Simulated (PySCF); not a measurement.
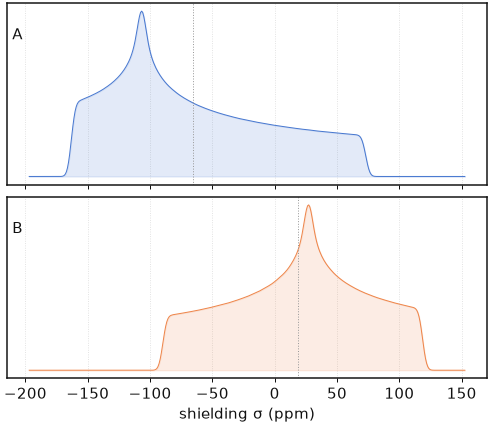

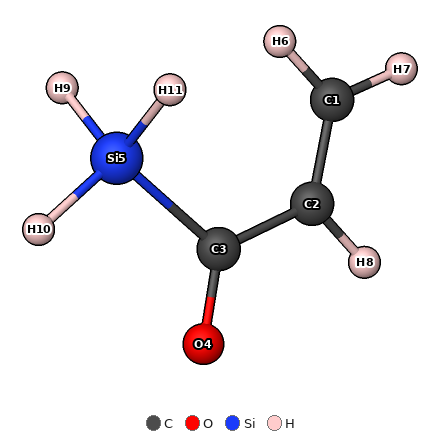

Static powder patterns (¹³C) from GIAO shielding tensors of C₃H₆OSi, SMILES C=CC(=O)[SiH3], WP04/pcSseg-2 in PySCF, at a PBE0-D3(BJ)/def2-SVP geometry (no frequency check); absolute shielding, one fixed geometry of the isolated molecule without any motion, no dipolar terms. The dotted line is the isotropic value; skew is 3(σiso − σ22)/span.

> The panels belong to C2 and C3. Which is which?

panel A: C3, σ11, σ22, σ33 = −163, −107, 73 ppm, isotropic −66, span 236 ppm, skew 0.52; panel B: C2, σ11, σ22, σ33 = −90, 27, 119 ppm, isotropic 19, span 208 ppm, skew −0.12.

Caveats: one conformer of a flexible molecule.

Time and hardware: the WP04/pcSseg-2 NMR shielding run behind this (11 atoms in its input) took 31 s on one thread of Arm Neoverse V2, with a peak memory of 1 GiB. The host was shared with other jobs, which can slow a run.
